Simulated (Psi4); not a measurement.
**Field calculation, with input and output: TiH3**

System: TiH3, multiplicity 2, SMILES [H][Ti]([H])[H].
Method: ZAPT2/def2-QZVPP, ROHF, in an applied electric field (Psi4 1.11).

The run did not end well. The geometry comes from this level: GFN2-xTB.

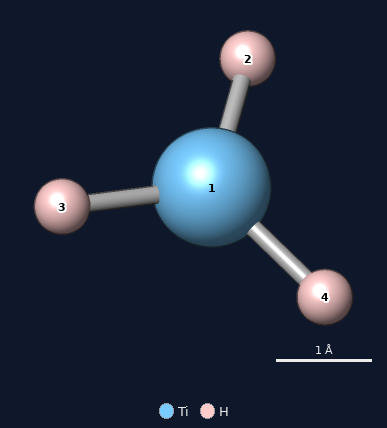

Figure 1. The input geometry (ball-and-stick view, seen at a tilt; atoms are numbered from 1 in the order of the input). Sticks mark near contacts. Bond lengths as drawn: H–Ti 1.70 Å.

Input file (calc.inp)
```
memory 1.6 GB

molecule mol {
  0 2
  Ti
  H 1 r2
  H 1 r3 2 a3
  H 1 r4 2 a4 3 d4

  r2 = 1.695011
  r3 = 1.695103
  a3 = 119.99875
  r4 = 1.695065
  a4 = 119.97847
  d4 = 179.97792
  units angstrom
  symmetry c1
  no_reorient
  no_com
}

set reference rohf
set scf_type df
set perturb_h true
set perturb_with dipole
set perturb_dipole [0.005, 0.0, 0.0]

energy('zapt2/def2-QZVPP')
```

Hardware: 1 thread of Intel Xeon (Granite Rapids), 16 GiB of memory available, shared host.

Command:
```bash
psi4 -i calc.inp -o calc.out -n 1
```

What the program printed
```
Psi4 1.11 release

   => Loading Basis Set <=

    Name: DEF2-QZVPP
    Role: ORBITAL
    Keyword: BASIS

         ---------------------------------------------------------
                                   SCF
                             ROHF Reference
                        1 Threads,   1525 MiB Core
         ---------------------------------------------------------

  ==> Geometry <==

    Molecular point group: c1
    Full point group: C1

    Geometry (in Angstrom), charge = 0, multiplicity = 2:

       Center              X                  Y                   Z               Mass
    ------------   -----------------  -----------------  -----------------  -----------------
         TI          -0.000011187834     0.000005276545    -0.000010097838    47.947941980000
         H           -0.000011187834     0.000005276545     1.695000902162     1.007825032230
         H           -0.000011187834     1.468026026933    -0.847529570795     1.007825032230
         H            0.000554644281    -1.468282338614    -0.846990920069     1.007825032230

  Running in c1 symmetry.

  Rotational constants: A =      3.88218  B =      3.87993  C =      1.94053 [cm^-1]
  Rotational constants: A = 116384.88214  B = 116317.50925  C =  58175.59433 [MHz]
  Nuclear repulsion =   21.145133147793633

  Charge       = 0
  Multiplicity = 2
  Electrons    = 25
  Nalpha       = 13
  Nbeta        = 12

  ==> Algorithm <==

  SCF Algorithm Type is DF.
  DIIS enabled.
  MOM disabled.
  Fractional occupation disabled.
  Guess Type is SAD.
  Energy threshold   = 1.00e-08
  Density threshold  = 1.00e-08
  Integral threshold = 1.00e-12

  ==> Primary Basis <==

  Basis Set: DEF2-QZVPP
    Blend: DEF2-QZVPP
    Number of shells: 57
    Number of basis functions: 183
    Number of Cartesian functions: 224
    Spherical Harmonics?: true
    Max angular momentum: 4

   => Loading Basis Set <=

    Name: (DEF2-QZVPP AUX)
    Role: JKFIT
    Keyword: DF_BASIS_SCF

  ==> Integral Setup <==

  DFHelper Memory: AOs need 0.089 GiB; user supplied 1.118 GiB.
  SCF_SUBTYPE=INCORE selected. In-core MEM_DF algorithm will be used.
  Using in-core AOs.

  ==> MemDFJK: Density-Fitted J/K Matrices <==

    J tasked:                   Yes
    K tasked:                   Yes
    wK tasked:                   No
    Memory [MiB]:              1144
    Algorithm:                 Core
    Schwarz Cutoff:           1E-12
    Mask sparsity (%):       0.8003
    Fitting Condition:        1E-10

   => Auxiliary Basis Set <=

  Basis Set: (DEF2-QZVPP AUX)
    Blend: DEF2-UNIVERSAL-JKFIT
    Number of shells: 76
    Number of basis functions: 318
    Number of Cartesian functions: 437
    Spherical Harmonics?: true
    Max angular momentum: 6

  Perturbing V by 0.005000 mu(x).
  Minimum eigenvalue in the overlap matrix is 3.5330965462E-04.
  Reciprocal condition number of the overlap matrix is 5.5987189025E-05.
    Using symmetric orthogonalization.

  ==> Pre-Iterations <==

  SCF Guess: Superposition of Atomic Densities via on-the-fly atomic UHF (no occupation information).

   -------------------------
    Irrep   Nso     Nmo
   -------------------------
     A        183     183
   -------------------------
    Total     183     183
   -------------------------

  ==> Iterations <==

                           Total Energy        Delta E     RMS |[F,P]|

   @DF-ROHF iter SAD:  -849.22051235064453   -8.49221e+02   0.00000e+00
   @DF-ROHF iter   1:  -850.03931122048721   -8.18799e-01   1.15768e-03 DIIS
   @DF-ROHF iter   2:  -850.07569870532484   -3.63875e-02   6.89236e-04 DIIS
   @DF-ROHF iter   3:  -850.08795941313917   -1.22607e-02   1.67140e-04 DIIS
   @DF-ROHF iter   4:  -850.08926819526152   -1.30878e-03   5.29078e-05 DIIS
   @DF-ROHF iter   5:  -850.08943311429516   -1.64919e-04   3.14179e-05 DIIS
   @DF-ROHF iter   6:  -850.08951458930483   -8.14750e-05   2.10139e-05 DIIS
   @DF-ROHF iter   7:  -850.08957150959952   -5.69203e-05   1.39751e-05 DIIS
   @DF-ROHF iter   8:  -850.08961633814090   -4.48285e-05   8.79768e-06 DIIS
   @DF-ROHF iter   9:  -850.08963762491317   -2.12868e-05   3.81546e-06 DIIS
[... 81 lines of further cycles ...]
   @DF-ROHF iter  91:  -850.08963668164756   -3.41061e-13   3.14048e-06 DIIS
   @DF-ROHF iter  92:  -850.08963668164654    1.02318e-12   3.14048e-06 DIIS
   @DF-ROHF iter  93:  -850.08963668164608    4.54747e-13   3.14048e-06 DIIS
   @DF-ROHF iter  94:  -850.08963668164597    1.13687e-13   3.14048e-06 DIIS
   @DF-ROHF iter  95:  -850.08963668164608   -1.13687e-13   3.14048e-06 DIIS
   @DF-ROHF iter  96:  -850.08963668164620   -1.13687e-13   3.14048e-06 DIIS
   @DF-ROHF iter  97:  -850.08963668164677   -5.68434e-13   3.14048e-06 DIIS
   @DF-ROHF iter  98:  -850.08963668164677    0.00000e+00   3.14048e-06 DIIS
   @DF-ROHF iter  99:  -850.08963668164631    4.54747e-13   3.14048e-06 DIIS
   @DF-ROHF iter 100:  -850.08963668164722   -9.09495e-13   3.14048e-06 DIIS

PsiException: Could not converge SCF iterations in 100 iterations.

  Failed to converge.

psi4.driver.p4util.exceptions.SCFConvergenceError: Could not converge SCF iterations in 100 iterations.

Printing out the relevant lines from the Psithon --> Python processed input file:
    core.set_global_option("REFERENCE", "rohf")
    core.set_global_option("SCF_TYPE", "df")
    core.set_global_option("PERTURB_H", "true")
    core.set_global_option("PERTURB_WITH", "dipole")
    core.set_global_option("PERTURB_DIPOLE", [0.005, 0.0, 0.0])
--> energy('zapt2/def2-QZVPP')

!-------------------------------------------------------!
!                                                       !
!  Could not converge SCF iterations in 100 iterations. !
!                                                       !
!-------------------------------------------------------!

    Psi4 run time: 0:00:05.39
```

Outcome

- outcome: not converged
- wall time: 6.3 s
- peak memory: 0.34 GiB

Diagnosis

The run did not converge: “Could not converge SCF iterations in 100 iterations.” Its last values are not results.
